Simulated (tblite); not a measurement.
# Frequency calculation, with input and output: C$_{2}$H$_{8}$O$_{4}$S$_{2}$Si

The run: frequency calculation of C$_{2}$H$_{8}$O$_{4}$S$_{2}$Si. Method and program: GFN2-xTB harmonic vibrations, gas phase (tblite 0.8.0).

It belongs to a series of runs on one base structure; here: H on C replaced by SO3H.

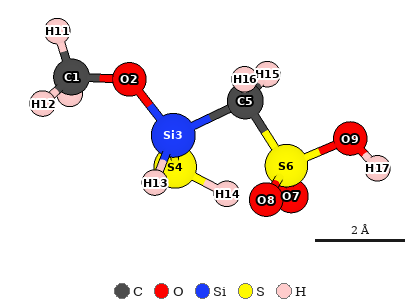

*The input geometry (ball-and-stick view, seen at a tilt; atoms are numbered from 1 in the order of the input).*

Input file
```
{"job": {"kind": "ir", "xc": "GFN2-xTB", "basis": "xTB"}, "charge": 0, "multiplicity": 1}
C     -3.128373     0.331288     0.640474
O     -1.749051     0.349881     0.868338
Si    -0.612852    -0.239290    -0.116077
S     -0.929957     0.525177    -2.078485
C      0.950605     0.447160     0.677641
S      2.121784    -0.473144    -0.235026
O      2.043881    -0.145733    -1.630449
O      2.069283    -1.860062     0.097391
O      3.498904     0.137256     0.350663
H     -3.347617     0.688265    -0.365921
H     -3.601588     0.979760     1.375631
H     -3.510740    -0.684229     0.744223
H     -0.627328    -1.700329    -0.139974
H      0.313870     0.342063    -2.491682
H      1.153796     1.494074     0.502322
H      1.083295     0.189223     1.716632
H      4.265089    -0.369331     0.074390
```

The first line tells a small driver script what to run in tblite; the rest is the geometry in Å.

Machine: 1 CPU thread, shared host.

Command:
```bash
OMP_NUM_THREADS=1 python <driver script> task.json out
```

Log
```
mode    cm-1     km/mol
  1      18.6      0.52
  2      78.8      9.46
  3      92.7     61.63
  4     107.7      6.84
  5     115.2      5.51
  6     133.6     15.95
  7     140.5     19.65
  8     169.8      4.52
  9     224.6     11.15
 10     250.8     22.74
 11     297.1      0.41
 12     321.7      7.95
 13     384.1     26.42
 14     428.4     90.21
 15     455.6    128.10
 16     484.0    135.52
 17     521.0     24.28
 18     645.7     81.16
 19     695.7     88.28
 20     714.7    333.01
 21     731.9     39.15
 22     746.3    124.22
 23     782.6    248.48
 24     788.4    234.02
 25     814.6     48.19
 26     875.0    166.01
 27     934.4     21.55
 28    1073.0    179.93
 29    1129.3     77.92
 30    1131.5    235.21
 31    1137.2     94.23
 32    1161.6    154.03
 33    1268.8    519.20
 34    1390.4     19.68
 35    1411.2      6.03
 36    1470.9      6.65
 37    1481.8      3.20
 38    2285.2    186.34
 39    2464.0      3.92
 40    2980.8     24.89
 41    2990.2     24.46
 42    3009.8     13.25
 43    3054.1      4.79
 44    3082.0      3.67
 45    3594.0     50.82
```

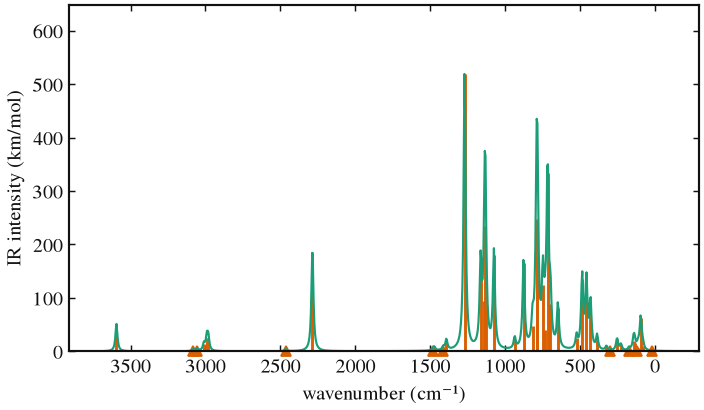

*Harmonic infrared spectrum, unscaled: sticks (degenerate modes added up, dark ones marked on the axis) with a Lorentzian envelope of 16 cm⁻¹ full width, scaled to the tallest stick.*

45 modes from 19 to 3594 cm⁻¹, none imaginary. The strongest line is at 1269 cm⁻¹ (519 km/mol).

Summary

```json
{"quantity": "outcome", "value": "converged"}
{"quantity": "total energy", "value": "−896.3440 eV"}
{"quantity": "zero-point energy", "value": "68.7190 kcal/mol"}
{"quantity": "wall time", "value": "1.4 s"}
{"quantity": "peak memory", "value": "0.18 GiB"}
```

Hardware: one thread of Arm Neoverse N1. The machine was shared with other jobs.
